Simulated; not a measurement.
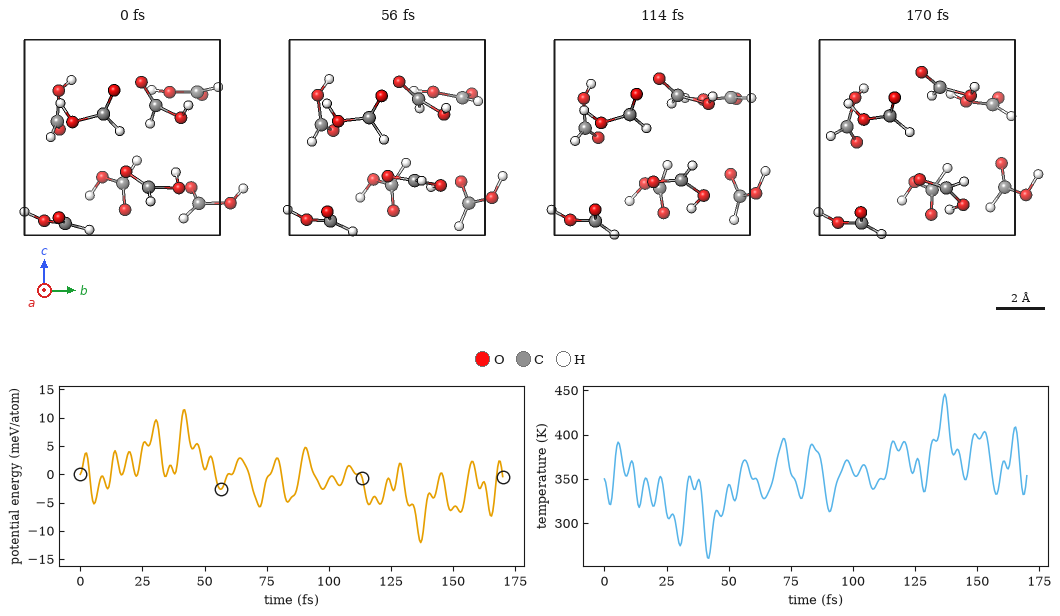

First-principles dynamics of a periodic cell with 8 HCOOH at 1.103 g/cm³, 170 fs long. It starts from the last geometry of an earlier run, with fresh velocities. Frames and the history of the run. Style: ball-and-stick. Shown: the simulation cell, along the a axis. Atoms that leave the cell re-enter on the other side.

All numbers below come from DFT PBE-D3(BJ), scalar-relativistic, plane waves, PAW. Run with plane-wave cutoff 420 eV; k-point mesh 1 × 1 × 1; Fermi-Dirac smearing 0.02 eV; low-accuracy preset; constant energy (NVE); velocities drawn for 350 K; time step 0.5 fs.

What happens in this trajectory?

Over the second half the temperature averages 369 K (spread ±25 K). The potential energy in the second half lies on average 2.4 meV per atom below the first frame. In the second half of the run the atoms are, in the root-mean-square, this far from where they began (common drift taken out): H 0.89 Å, O 0.57 Å, C 0.48 Å. The heavy atoms stay within a fraction of a molecule's size of their starting places; so short a run doesn't tell a liquid from a solid.

Limits of the set-up: the program's low-accuracy preset was used; the periodic images lie only 8.2 Å apart, so the values are limited by the cell's size.

The PBE-D3(BJ) dynamics run behind this (40 atoms in its input) took 16 min (wall time) on one thread of Arm Neoverse V2, with a peak memory of 0.57 GiB. Launch command: `dft run input.yaml --threads 1 --pin off --max-ram 3072MiB --backend cpu --events-out ev --progress --plain --runs-dir out`. The host was shared, so the time is rough. The program was a development build.
